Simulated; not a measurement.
System: CmC, space group F-43m, 2 atoms in the cell, zincblende type.

```cif
data_structure
_symmetry_space_group_name_H-M 'P 1'
_symmetry_Int_Tables_number 1
_cell_length_a 3.9419
_cell_length_b 3.9419
_cell_length_c 3.9419
_cell_angle_alpha 60.000
_cell_angle_beta 60.000
_cell_angle_gamma 60.000
_cell_volume 43.31
loop_
_atom_site_label
_atom_site_type_symbol
_atom_site_fract_x
_atom_site_fract_y
_atom_site_fract_z
_atom_site_occupancy
Cm1 Cm 0.00000 0.00000 0.00000 1
C1 C 0.25000 0.25000 0.25000 1
```

Computed with an electronic-structure code: DFT PBE+U, scalar-relativistic, plane waves, PAW, Ueff = 4 eV on Cm f, spin-polarised, 6×6×6 k mesh, 420 eV cutoff, Gaussian smearing of 0.05 eV.

How will the Cm f shell be filled?

Counting eigenvalues over 0.6 as filled, Cm has 7 filled f states (f⁷), 7 up and 0 down; the eigenvalues sum to 7.0.

The run may have settled in a state above the lowest, so this need not be the ground state. The structure was built from a prototype or by substitution, so it need not be a known phase. The k mesh is coarse for this system. Spin-orbit coupling is left out, which matters for Cm.

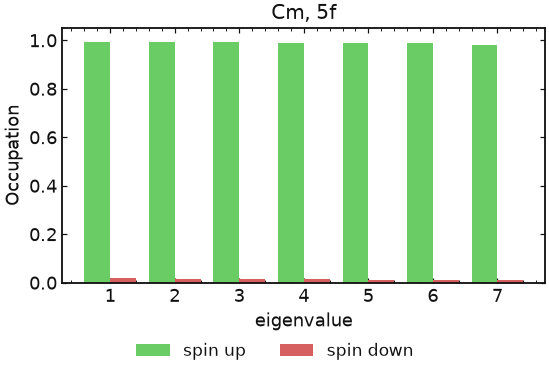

Eigenvalues of the local occupation matrix of the f shell (Löwdin-orthogonalised atomic projectors).

The PBE+U single point behind this (2 atoms in its input) took 1.5 s of wall time on 4 threads of Arm Neoverse V2, with a peak memory of 0.35 GiB. Launch command: `dft run input.yaml --threads 4 --pin off --max-ram 8192MiB --backend cpu --events-out ev --progress --plain --runs-dir out`. The host was shared with other jobs. The program was a development build.
